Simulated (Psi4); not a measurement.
**Single-point calculation, with input and output: SiH$_{2}$O**

- system: SiH$_{2}$O, SMILES O=[SiH2]
- method: MP2/cc-pVTZ, RHF (Psi4 1.11)

The geometry comes from this level: PBE0-D4/def2-TZVP.

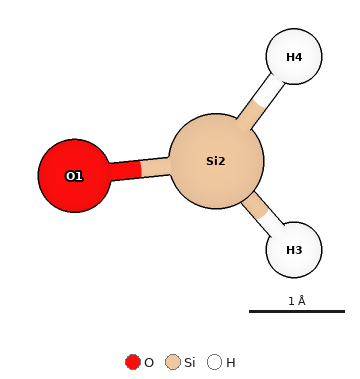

**Figure 1.** The input geometry (ball-and-stick view, seen at a tilt; atoms are numbered from 1 in the order of the input). Bond lengths as drawn: H–Si 1.49 Å and O–Si 1.52 Å.

## The input (h2osi.py)
```python
import psi4

psi4.set_memory(1600000000)
psi4.set_num_threads(1)
psi4.set_output_file('psi4.out', False)

molecule = psi4.geometry("""
O     -0.283200     0.413500     1.469500
Si    -0.006700     0.009800     0.034900
H      0.439900    -1.346000    -0.376200
H     -0.150000     0.922700    -1.128300
units angstrom
symmetry c1
""")

psi4.set_options({
    'basis': 'cc-pVTZ',
    'scf_type': 'df',
    'num_frozen_docc': 6,
    'guess': 'huckel',
})

e, wfn = psi4.energy("mp2", return_wfn=True)
print(f'total energy {e:.8f} hartree = {e * 27.211386:.5f} eV')
for k, v in sorted(psi4.core.scalar_variables().items()):
    print(f'{k:45s} {v:18.10f}')
```

Machine: 1 thread of Intel Xeon (Sapphire Rapids), 64 GiB of memory available, shared host.

Command:
```bash
python h2osi.py
```

## The program's output
```
Psi4 1.11 release

   => Loading Basis Set <=

    Name: CC-PVTZ
    Role: ORBITAL
    Keyword: BASIS

         ---------------------------------------------------------
                                   SCF
                              RHF Reference
                        1 Threads,   1525 MiB Core
         ---------------------------------------------------------

  ==> Geometry <==

    Molecular point group: c1
    Full point group: C1

    Geometry (in Angstrom), charge = 0, multiplicity = 1:

       Center              X                  Y                   Z               Mass
    ------------   -----------------  -----------------  -----------------  -----------------
         O           -0.186977383068     0.272995298224     0.970132706852    15.994914619570
         SI           0.089522616932    -0.130704701776    -0.464467293148    27.976926534650
         H            0.536122616932    -1.486504701776    -0.875567293148     1.007825032230
         H           -0.053777383068     0.782195298224    -1.627667293148     1.007825032230

  Running in c1 symmetry.

  Rotational constants: A =      5.51980  B =      0.62280  C =      0.55966 [cm^-1]
  Rotational constants: A = 165479.36409  B =  18671.12836  C =  16778.05151 [MHz]
  Nuclear repulsion =   52.484789994440831

  Charge       = 0
  Multiplicity = 1
  Electrons    = 24
  Nalpha       = 12
  Nbeta        = 12

  ==> Algorithm <==

  SCF Algorithm Type is DF.
  DIIS enabled.
  MOM disabled.
  Fractional occupation disabled.
  Guess Type is HUCKEL.
  Energy threshold   = 1.00e-08
  Density threshold  = 1.00e-08
  Integral threshold = 1.00e-12

  ==> Primary Basis <==

  Basis Set: CC-PVTZ
    Blend: CC-PVTZ
    Number of shells: 34
    Number of basis functions: 92
    Number of Cartesian functions: 104
    Spherical Harmonics?: true
    Max angular momentum: 3

   => Loading Basis Set <=

    Name: (CC-PVTZ AUX)
    Role: JKFIT
    Keyword: DF_BASIS_SCF

  ==> Integral Setup <==

  DFHelper Memory: AOs need 0.019 GiB; user supplied 1.118 GiB.
  SCF_SUBTYPE=INCORE selected. In-core MEM_DF algorithm will be used.
  Using in-core AOs.

  ==> MemDFJK: Density-Fitted J/K Matrices <==

    J tasked:                   Yes
    K tasked:                   Yes
    wK tasked:                   No
    Memory [MiB]:              1144
    Algorithm:                 Core
    Schwarz Cutoff:           1E-12
    Mask sparsity (%):       0.0000
    Fitting Condition:        1E-10

   => Auxiliary Basis Set <=

  Basis Set: (CC-PVTZ AUX)
    Blend: CC-PVTZ-JKFIT
    Number of shells: 82
    Number of basis functions: 260
    Number of Cartesian functions: 311
    Spherical Harmonics?: true
    Max angular momentum: 4

  Minimum eigenvalue in the overlap matrix is 3.0183213128E-03.
  Reciprocal condition number of the overlap matrix is 6.5273071722E-04.
    Using symmetric orthogonalization.

  ==> Pre-Iterations <==

   -------------------------------------------------------
    Irrep   Nso     Nmo     Nalpha   Nbeta   Ndocc  Nsocc
   -------------------------------------------------------
     A         92      92      12      12      12       0
   -------------------------------------------------------
    Total      92      92      12      12      12       0
   -------------------------------------------------------

  ==> Iterations <==

                           Total Energy        Delta E     RMS |[F,P]|

   @DF-RHF iter   1:  -364.41361073694043   -3.64414e+02   1.33111e-02 ADIIS/DIIS
   @DF-RHF iter   2:  -364.85224913820093   -4.38638e-01   6.09656e-03 ADIIS/DIIS
   @DF-RHF iter   3:  -364.94939990265692   -9.71508e-02   3.26182e-03 ADIIS/DIIS
   @DF-RHF iter   4:  -364.98005245063956   -3.06525e-02   2.80517e-04 ADIIS/DIIS
   @DF-RHF iter   5:  -364.98072995093838   -6.77500e-04   7.75939e-05 DIIS
   @DF-RHF iter   6:  -364.98083404744466   -1.04097e-04   3.27010e-05 DIIS
   @DF-RHF iter   7:  -364.98085851753956   -2.44701e-05   1.51637e-05 DIIS
   @DF-RHF iter   8:  -364.98086219381855   -3.67628e-06   2.41356e-06 DIIS
   @DF-RHF iter   9:  -364.98086228137970   -8.75611e-08   5.68647e-07 DIIS
   @DF-RHF iter  10:  -364.98086228585805   -4.47835e-09   2.06557e-07 DIIS
   @DF-RHF iter  11:  -364.98086228644542   -5.87363e-10   4.32512e-08 DIIS
   @DF-RHF iter  12:  -364.98086228647338   -2.79670e-11   4.27312e-09 DIIS
  Energy and wave function converged.

  ==> Post-Iterations <==

    Orbital Energies [Eh]
    ---------------------

    Doubly Occupied:

       1A    -68.827512     2A    -20.508132     3A     -6.175244
       4A     -4.283091     5A     -4.279611     6A     -4.279524
       7A     -1.244485     8A     -0.701249     9A     -0.550480
      10A     -0.521579    11A     -0.452102    12A     -0.441021

    Virtual:

      13A      0.040569    14A      0.125348    15A      0.155214
      16A      0.233856    17A      0.236959    18A      0.280723
      19A      0.320324    20A      0.366799    21A      0.385425
      22A      0.433774    23A      0.455038    24A      0.467227
      25A      0.548174    26A      0.717014    27A      0.750160
      28A      0.852631    29A      0.906782    30A      0.911335
      31A      0.920520    32A      0.939630    33A      1.019568
      34A      1.114430    35A      1.122928    36A      1.154335
      37A      1.179938    38A      1.212206    39A      1.271396
      40A      1.333231    41A      1.354392    42A      1.361676
      43A      1.424294    44A      1.446954    45A      1.468367
      46A      1.653164    47A      1.694131    48A      1.749150
      49A      1.889348    50A      1.982996    51A      2.009586
      52A      2.378646    53A      2.485139    54A      2.542841
      55A      2.543050    56A      2.624562    57A      2.788580
      58A      3.065164    59A      3.196664    60A      3.450101
      61A      3.542826    62A      3.558444    63A      3.633414
      64A      3.679020    65A      3.771139    66A      3.839576
      67A      3.844081    68A      4.029232    69A      4.106636
      70A      4.190992    71A      4.214849    72A      4.247618
      73A      4.294957    74A      4.324958    75A      4.443515
      76A      4.808553    77A      4.901062    78A      5.023539
      79A      5.247249    80A      5.648637    81A      5.655783
      82A      5.718352    83A      5.743752    84A      5.803663
      85A      5.881627    86A      5.913946    87A      6.890197
      88A      6.916189    89A      7.217140    90A      7.348647
      91A      7.397959    92A      9.490939

    Final Occupation by Irrep:
              A
    DOCC [    12 ]
    NA   [    12 ]
    NB   [    12 ]

  @DF-RHF Final Energy:  -364.98086228647338

   => Energetics <=

    Nuclear Repulsion Energy =             52.4847899944408312
    One-Electron Energy =                -610.4032437799525042
    Two-Electron Energy =                 192.9375914990382910
    Total Energy =                       -364.9808622864734389

Computation Completed

Properties will be evaluated at   0.000000,   0.000000,   0.000000 [a0]

Properties computed using the SCF density matrix

 Multipole Moments:

 ------------------------------------------------------------------------------------
     Multipole            Electronic (a.u.)      Nuclear  (a.u.)        Total (a.u.)
 ------------------------------------------------------------------------------------

 L = 1.  Multiply by 2.5417464519 to convert [e a0] to [Debye]
 Dipole X            :         -0.1449598            0.4532372            0.3082774
 Dipole Y            :          0.2117144           -0.6618064           -0.4500920
 Dipole Z            :          0.7529433           -2.3521705           -1.5992272
 Magnitude           :                                                    1.6897176

 ------------------------------------------------------------------------------------

	total time  =          2 seconds =       0.03 minutes

  //>>>>>>>>>>>>>>>>>>>>>>>>>>>>>>>>>>>//
  //               DFMP2               //
  //<<<<<<<<<<<<<<<<<<<<<<<<<<<<<<<<<<<//

   => Loading Basis Set <=

    Name: (CC-PVTZ AUX)
    Role: RIFIT
    Keyword: DF_BASIS_MP2

	 --------------------------------------------------------
	                          DF-MP2
	      2nd-Order Density-Fitted Moller-Plesset Theory
	              RMP2 Wavefunction,   1 Threads

	 --------------------------------------------------------

   => Auxiliary Basis Set <=

  Basis Set: (CC-PVTZ AUX)
    Blend: CC-PVTZ-RI
    Number of shells: 75
    Number of basis functions: 263
    Number of Cartesian functions: 327
    Spherical Harmonics?: true
    Max angular momentum: 4

	 --------------------------------------------------------
	                 NBF =    92, NAUX =   263
	 --------------------------------------------------------
	   CLASS    FOCC     OCC    AOCC    AVIR     VIR    FVIR
	   PAIRS       6      12       6      80      80       0
	 --------------------------------------------------------

	-----------------------------------------------------------
	 ==================> DF-MP2 Energies <====================
	-----------------------------------------------------------
	 Reference Energy          =    -364.9808622864733820 [Eh]
	 Singles Energy            =      -0.0000000000000000 [Eh]
	 Same-Spin Energy          =      -0.0836408536933126 [Eh]
	 Opposite-Spin Energy      =      -0.2779829514705973 [Eh]
	 Correlation Energy        =      -0.3616238051639099 [Eh]
	 Total Energy              =    -365.3424860916372836 [Eh]
	-----------------------------------------------------------
	 ================> DF-SCS-MP2 Energies <==================
	-----------------------------------------------------------
	 SCS Same-Spin Scale       =       0.3333333333333333 [-]
	 SCS Opposite-Spin Scale   =       1.2000000000000000 [-]
	 SCS Same-Spin Energy      =      -0.0278802845644375 [Eh]
	 SCS Opposite-Spin Energy  =      -0.3335795417647167 [Eh]
	 SCS Correlation Energy    =      -0.3614598263291542 [Eh]
	 SCS Total Energy          =    -365.3423221128025489 [Eh]
	-----------------------------------------------------------

	total time  =          0 seconds =       0.00 minutes
```

## Standard output
```
total energy -365.34248609 hartree = -9941.47541 eV
CURRENT CORRELATION ENERGY                         -0.3616238052
CURRENT ENERGY                                   -365.3424860916
CURRENT REFERENCE ENERGY                         -364.9808622865
CUSTOM SCS-MP2 CORRELATION ENERGY                  -0.3614598263
CUSTOM SCS-MP2 TOTAL ENERGY                      -365.3423221128
DD SOLVATION ENERGY                                 0.0000000000
HF KINETIC ENERGY                                 364.8555408382
HF POTENTIAL ENERGY                              -729.8364031247
HF TOTAL ENERGY                                  -364.9808622865
HF VIRIAL RATIO                                     2.0003434824
MP2 CORRELATION ENERGY                             -0.3616238052
MP2 DOUBLES ENERGY                                 -0.3616238052
MP2 OPPOSITE-SPIN CORRELATION ENERGY               -0.2779829515
MP2 SAME-SPIN CORRELATION ENERGY                   -0.0836408537
MP2 SINGLES ENERGY                                 -0.0000000000
MP2 TOTAL ENERGY                                 -365.3424860916
NUCLEAR REPULSION ENERGY                           52.4847899944
ONE-ELECTRON ENERGY                              -610.4032437800
PCM POLARIZATION ENERGY                             0.0000000000
PE ENERGY                                           0.0000000000
SCF ITERATION ENERGY                             -364.9808622865
SCF ITERATIONS                                     12.0000000000
SCF TOTAL ENERGY                                 -364.9808622865
SCS-MP2 CORRELATION ENERGY                         -0.3614598263
SCS-MP2 TOTAL ENERGY                             -365.3423221128
TWO-ELECTRON ENERGY                               192.9375914990
```

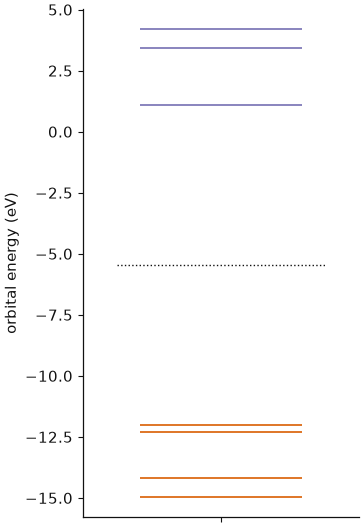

**Figure 2.** Orbital energies near the frontier (SCF reference); the dotted line parts filled from empty levels, and levels within 0.02 eV of each other stand side by side. Highest filled −12.00 eV, lowest empty 1.10 eV, 13.10 eV apart.

## Key numbers

- outcome: converged
- total energy: −365.342486 hartree
- SCF energy: −364.980862 hartree
- MP2 energy: −365.342486 hartree
- correlation energy: −0.361624 hartree
- basis functions: 92
- HOMO of the SCF reference: −12.00 eV
- LUMO of the SCF reference: 1.10 eV
- wall time: 3.6 s
- peak memory: 0.3 GiB
